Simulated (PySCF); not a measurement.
**C₄H₅N₂O (SMILES O=C[n+]1cc[nH]c1) (charge +1): density, localisation and related maps**

The calculation's input:

```
{"job": {"kind": "uv", "xc": "wB97X-D", "basis": "def2-SVPD", "nstates": 8, "ntriplets": 3}, "charge": 1, "multiplicity": 1}
O      2.646098     0.966308    -0.125354
C      2.032457    -0.030075     0.005384
N      0.590592    -0.026896     0.002410
C     -0.240203    -1.109804     0.142935
C     -1.515705    -0.645709     0.079722
N     -1.438092     0.707993    -0.097322
C     -0.168220     1.068589    -0.142627
H      2.426249    -1.044992     0.140430
H      0.126311    -2.108588     0.274444
H     -2.447152    -1.173027     0.146786
H     -2.232996     1.332636    -0.180104
H      0.221858     2.062878    -0.272731
```

Command:

```sh
OMP_NUM_THREADS=1 python probes_run.py task.json out
```

Geometry: GFN2-xTB.

The calculation used PySCF 2.14.0, wB97X-D/def2-SVPD, SCF density, gas phase.

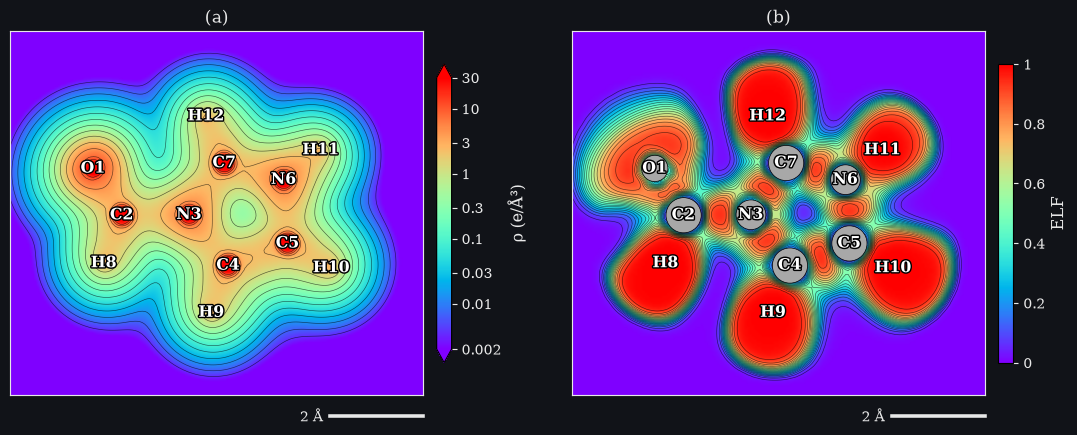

Figure 1. (a) total electron density; (b) ELF on the molecular plane. Grey discs cover the atomic cores in the ELF map.

Interpret the plot.

Answer.
- The plane passes through O, C, N and H nuclei.
- C–O (1.18 Å): ρ at the midpoint is about 3.6 e/Å³; the ELF peaks at about 0.85 between the atoms; a multiple bond.
- C–N (1.32 Å): ρ at the midpoint is about 2.5 e/Å³; the ELF peaks at about 0.90 between the atoms (a covalent bond).
- C–C (1.36 Å): the density is about 2.2 e/Å³ at the midpoint; the ELF peaks at about 0.95 between the atoms, as expected for localised, covalent bonding.
- N–H (1.01 Å): ρ is about 3 e/Å³ halfway; the ELF climbs to about 1 towards the hydrogen, as it does in any bond to H: a covalent bond by its length.
- C–N (1.37 Å): the density is about 2.3 e/Å³ at the midpoint; the ELF peaks at about 0.95 between the atoms: a covalent bond.
- The ELF also peaks beside O1, away from the bonds: lone-pair regions.

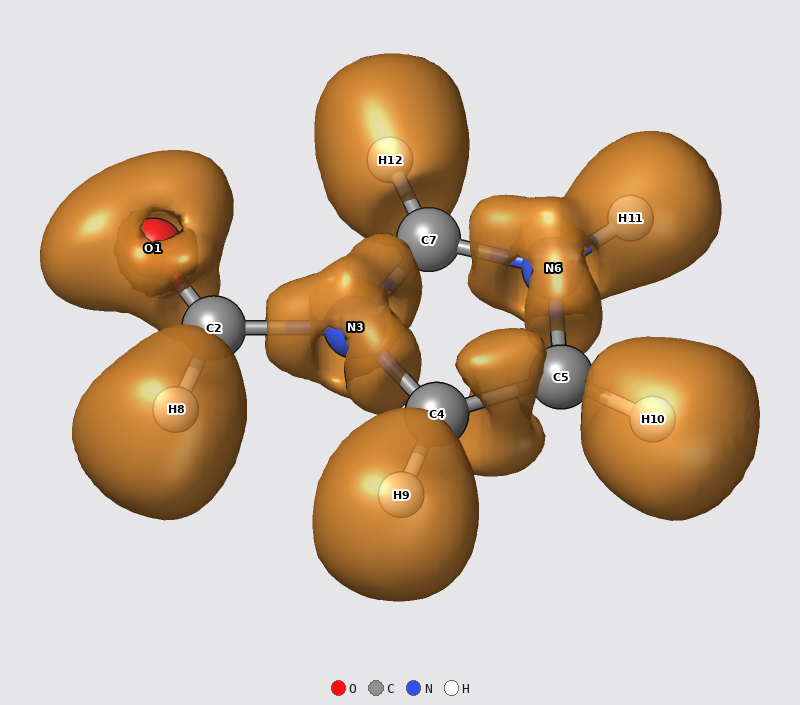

Figure 2. Isosurface of the electron localisation function at 0.75 (orange), seen at an oblique angle. Only the valence region is drawn (cores and ρ < 0.01 e/Å³ removed).

Identify the bonds, lone pairs and shells in this picture.

Answer. At this value the surface marks out one region between bonded C–C atoms (shared pairs), five regions around hydrogen nuclei, one region on N in which the atom's valence shell and bonds are merged and one region on O in which the atom's valence shell and bonds are merged.

Timing: the TDDFT wB97X-D/def2-SVPD run behind this (12 atoms in its input) took 78 s of wall time on one thread of AMD EPYC, with a peak memory of 0.76 GiB. The host was shared with other jobs, which can slow a run.
